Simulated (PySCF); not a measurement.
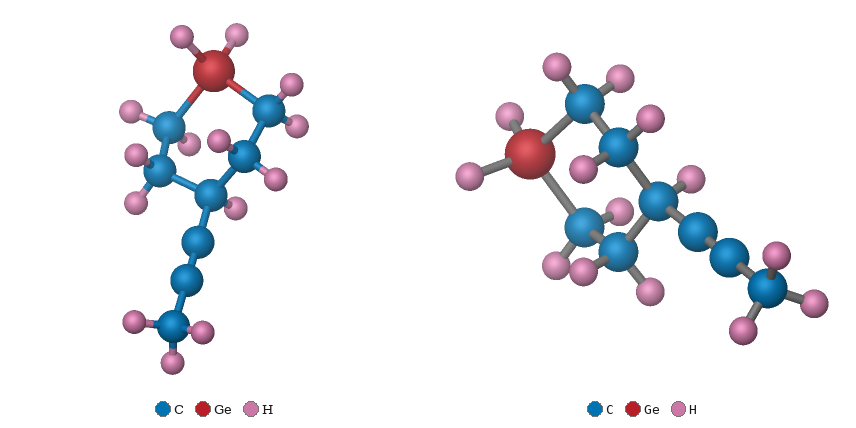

Two views of one molecule.

The geometry was computed by an optimisation with PBE0-D3(BJ)/def2-SVP. No frequency run is at hand to confirm it as a minimum.

What does the picture show?

It has 23 atoms: 8 carbon, 14 hydrogen and 1 germanium (C8H14Ge). SMILES: `CC#CC1C[CH2][GeH2][CH2]C1`. Among its groups: alkyne. Coordination: 6 C tetrahedral; 2 C linear; 1 Ge tetrahedral.

The PBE0-D3(BJ)/def2-SVP geometry optimisation behind this (23 atoms in its input) took 4.2 min of wall time on one thread of Arm Neoverse V2, with a peak memory of 1.1 GiB. The host was shared with other jobs, which can slow a run.
